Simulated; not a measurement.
```csv
atom,x (Å),y (Å),z (Å)
C,0.3479,1.4921,-0.0508
O,-0.1095,0.0792,0.8519
C,-0.2798,-1.1846,0.1183
F,-0.7498,-2.2084,0.9876
H,0.8148,0.9588,-0.9366
H,0.6139,0.0805,1.5225
H,-0.6884,1.7546,-0.4017
H,-1.0357,-0.9382,-0.6375
H,0.6815,-1.5056,-0.3147
```

Theory: RKS PBE/6-31G.

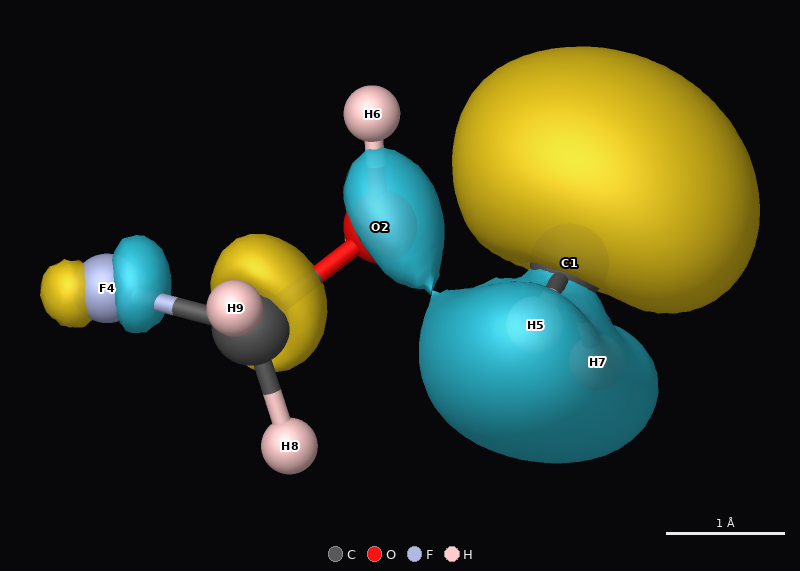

C2H5FO. One frontier orbital at ±0.1 Å⁻³ᐟ² (yellow and cyan are the two phases), seen at a tilt.

Question: Which orbital is it: HOMO or LUMO?

Answer: The HOMO, at −3.55 eV. It lies mainly on C1 (about 80 %).

Time and hardware: the PBE/6-31G relaxation behind this needed 16 s of wall time on one thread of AMD EPYC 9R45 (Zen 5). Shared host; development build.
